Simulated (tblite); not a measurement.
Frequency calculation, with input and output: GaNH3O

System: GaNH3O, multiplicity 2, SMILES [NH2][Ga][OH].
Method: GFN2-xTB, U-SCC (tblite 0.8.0).

The geometry was optimised with GFN2-xTB.

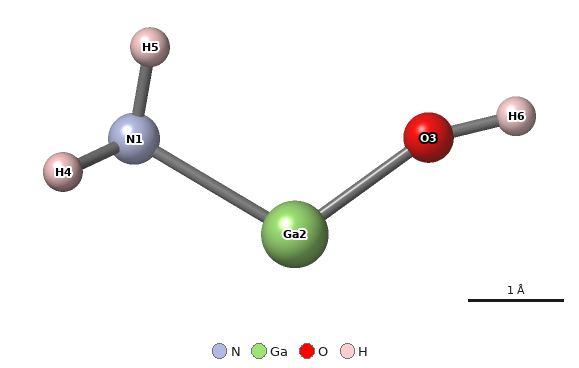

The structure (ball-and-stick view, seen on its broad side; atoms are numbered from 1 in the order of the input). Sticks mark near contacts. Bond lengths as drawn: Ga–N 1.99 Å, Ga–O 1.74 Å, H–N 1.02 Å and H–O 0.95 Å.

### Input file (calc.py)
```python
# GFN2-xTB harmonic vibrations
import json
import numpy as np
from tblite.interface import Calculator
from tblite.interface import symbols_to_numbers
from ase.data import atomic_masses

symbols = list(map(str, np.loadtxt("molecule.xyz", skiprows=2, usecols=0, dtype=str, ndmin=1)))
numbers = np.array(symbols_to_numbers(symbols))
positions = np.loadtxt("molecule.xyz", skiprows=2, usecols=(1, 2, 3), ndmin=2) / 0.5291772

calculator = Calculator("GFN2-xTB", numbers, positions, charge=0, uhf=1)
calculator.set("verbosity", 0)
calculator.set("accuracy", 0.01)
calculator.add("spin-polarization", 1.0)
wfn = calculator.singlepoint()
h = 0.005  # bohr
n = positions.size
H, D = np.zeros((n, n)), np.zeros((n, 3))
for a in range(n):
    g, d = [], []
    for sign in (1, -1):
        x = positions.ravel().copy()
        x[a] += sign * h
        calculator.update(x.reshape(-1, 3))
        y = calculator.singlepoint()
        g.append(y.get('gradient').ravel())
        d.append(y.get('dipole'))
    H[a], D[a] = (g[0] - g[1]) / (2 * h), (d[0] - d[1]) / (2 * h)
mass = np.repeat(atomic_masses[numbers], 3)
H = (H + H.T) / 2 / np.sqrt(np.outer(mass, mass))
# project out translations and rotations
com = positions - atomic_masses[numbers] @ positions / atomic_masses[numbers].sum()
T = [np.tile(v, len(numbers)) for v in np.eye(3)] + [np.cross(com, v).ravel() for v in np.eye(3)]
U, sv, _ = np.linalg.svd((np.array(T) * np.sqrt(mass)).T)
Q = U[:, (sv > 1e-3 * sv.max()).sum():]
w, V = np.linalg.eigh(Q.T @ H @ Q)
freq = np.sign(w) * np.sqrt(np.abs(w)) * 5140.487
inten = (((Q @ V).T / np.sqrt(mass)) @ D) ** 2
inten = inten.sum(axis=1) * 974.88
print(f"E = {wfn.get('energy'):.8f} Eh, max gradient {np.abs(wfn.get('gradient')).max():.2e} Eh/bohr")
print("mode   frequency/cm^-1   IR/(km/mol)")
for i, (v, s) in enumerate(zip(freq, inten), 1):
    print(f"{i:4d} {v:14.2f} {s:14.3f}")
zpe = freq[freq > 0].sum() / 2 / 219474.63
print(f"imaginary modes: {(freq < -10).sum()}, zero-point energy {zpe:.6f} Eh = {zpe * 27.211386:.4f} eV")
out = {k: np.asarray(wfn.get(k)).tolist() for k in ("energy", "gradient", "charges", "dipole", "orbital-energies", "orbital-occupations")}
out.update(symbols=symbols, positions=(positions * 0.529177210903).tolist(), frequencies=freq.tolist(), intensities=inten.tolist(), zpe=zpe)
json.dump(out, open("results.json", "w"))
```

### File molecule.xyz
```
6

N      1.031207     0.881695    -0.317807
Ga     0.232866    -0.941880    -0.401002
O     -1.097745    -1.132813     0.708824
H      1.337642     1.193558    -1.237566
H      0.293536     1.521108    -0.025724
H     -1.755505    -1.585568     1.227074
```

Launch command:
```bash
python calc.py
```

### Log
```
E = -9.72761438 Eh, max gradient 1.02e-05 Eh/bohr
mode   frequency/cm^-1   IR/(km/mol)
   1         105.16          6.408
   2         135.58         48.460
   3         306.09         68.106
   4         343.17        138.036
   5         375.02        102.298
   6         549.27        109.062
   7         589.32         39.961
   8         638.54        134.985
   9        1444.97         37.299
  10        3306.99          9.047
  11        3342.47          2.881
  12        3688.17         13.043
imaginary modes: 0, zero-point energy 0.033773 Eh = 0.9190 eV
```

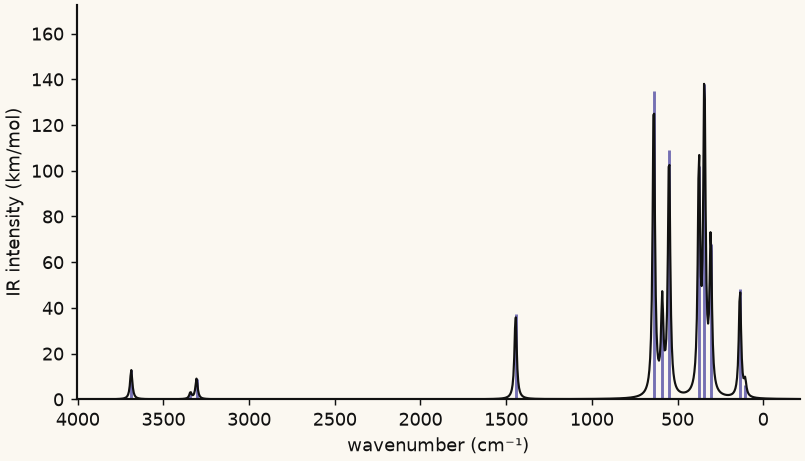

Harmonic infrared spectrum, unscaled: sticks (degenerate modes added up, dark ones marked on the axis) with a Lorentzian envelope of 16 cm⁻¹ full width, scaled to the tallest stick. 12 modes from 105 to 3688 cm⁻¹, none imaginary. The strongest line is at 343 cm⁻¹ (138 km/mol). All modes, in cm⁻¹ (km/mol): 105 (6.4), 136 (48), 306 (68), 343 (138), 375 (102), 549 (109), 589 (40), 639 (135), 1445 (37), 3307 (9.0), 3342 (2.9), 3688 (13.0).

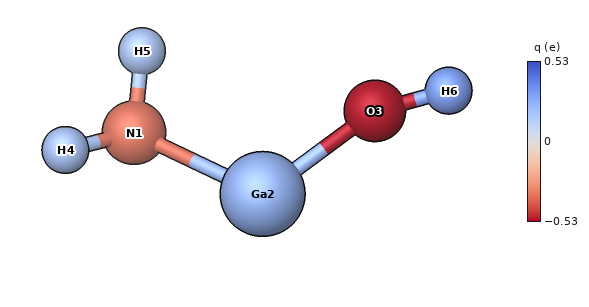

Mulliken charges, as the colour of each atom (ball-and-stick view, seen at a tilt; atoms are numbered from 1 in the order of the input). By element: N −0.37, Ga +0.22, O −0.51 and H +0.17 to +0.30 e.

### Key numbers

| quantity | value |
| --- | --- |
| outcome | converged |
| total energy | −9.727614 hartree |
| basis functions | 20 |
| largest force | 0.001 eV/Å |
| zero-point energy | 0.033773 hartree |
| dipole moment | 1.60 D |
| wavenumbers, lowest and highest | 105 and 3688 cm⁻¹ |
| hardware | 1 thread of Intel Xeon @ 2.70GHz, 189 GiB of memory available, shared host |
| wall time | 0.54 s |
| peak memory | 0.067 GiB |
